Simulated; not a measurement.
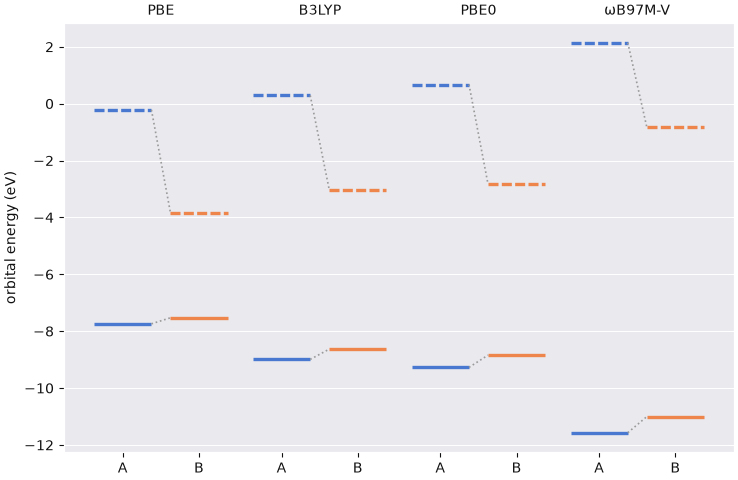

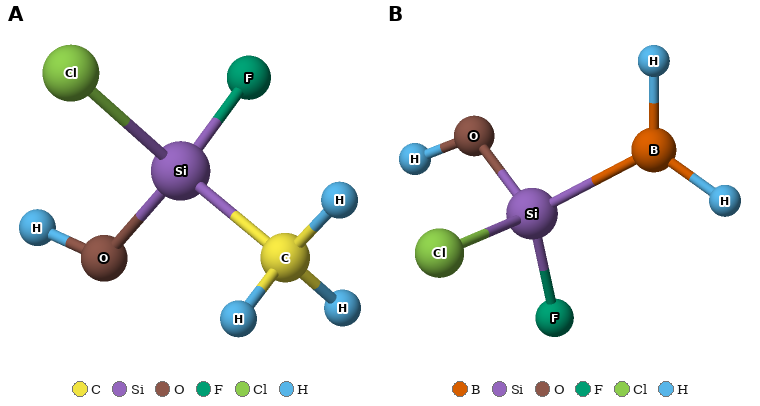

One change: A, CH₄ClFOSi (SMILES C[Si@](O)(F)Cl), becomes B, BSiH₃OClF (SMILES B[Si@@](O)(F)Cl). CH₃ on Si is replaced by BH₂. HOMO (solid) and LUMO (dashed) computed in def2-TZVPP at PBE0-D4/def2-TZVP geometries, both minima by their frequencies, gas phase. Empty levels above zero depend strongly on the basis.

Q: What does the change do to HOMO and LUMO?

A: PBE: the HOMO rises by 0.21 eV, the LUMO falls by 3.62 eV, and the separation goes from 7.52 to 3.69 eV. B3LYP: the HOMO rises by 0.36 eV, the LUMO falls by 3.32 eV, and the separation goes from 9.28 to 5.60 eV. PBE0: the HOMO rises by 0.43 eV, the LUMO falls by 3.51 eV, and the separation goes from 9.95 to 6.00 eV. ωB97M-V: the HOMO rises by 0.57 eV, the LUMO falls by 2.97 eV, and the separation goes from 13.71 to 10.17 eV.

Q: Do the functionals agree on the effect?

A: They agree on the direction for both levels; the HOMO shift lies between 0.21 and 0.57 eV and the LUMO shift between −3.62 and −2.97 eV, while the separations themselves differ by up to 6.5 eV between functionals.
